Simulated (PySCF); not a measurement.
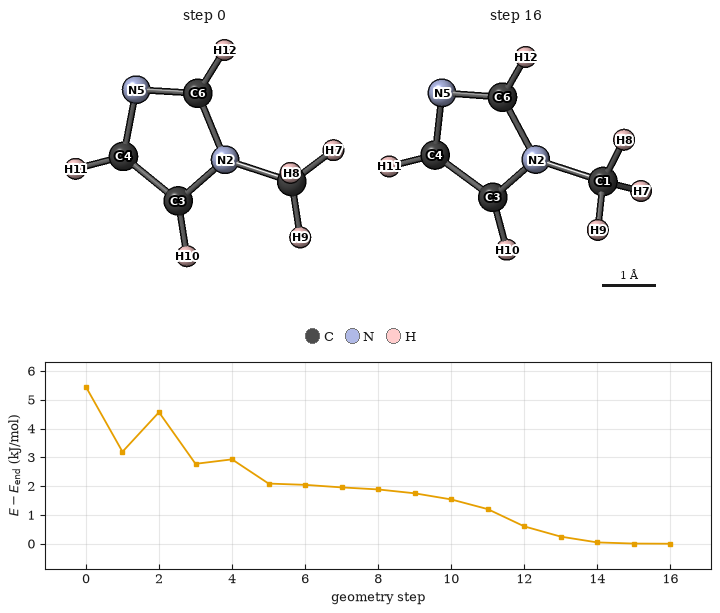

First and last geometry of a relaxation of C4H6N2, with the history of the run. A ball-and-stick model, seen at a tilt.

The start comes from MMFF94s.

Computed with PySCF 2.14.0, density-fitted response routines, PBE0-D3(BJ)/def2-SVP geometry optimisation, gas phase. 

What do the curves and the structures tell?

Answer. It converged. Over 16 geometry steps the energy falls by 5.45 kJ/mol. H8 moves most after the best rigid fit: 0.88 Å. By element the largest moves are H 0.88 Å, C 0.23 Å, N 0.19 Å. Some distances before and after: N2–C3 1.365 → 1.373 Å, C1–H7 1.093 → 1.101 Å, C3–H10 1.081 → 1.088 Å, C4–N5 1.371 → 1.365 Å. Among the angles between lasting bonds that change: N2–C1–H7 108.5° → 111.1°, H7–C1–H8 110.5° → 108.4°. Among other motions, torsion angles change about C1–N2 by about 60°. The run took of the order of 100 core-seconds on a shared host.
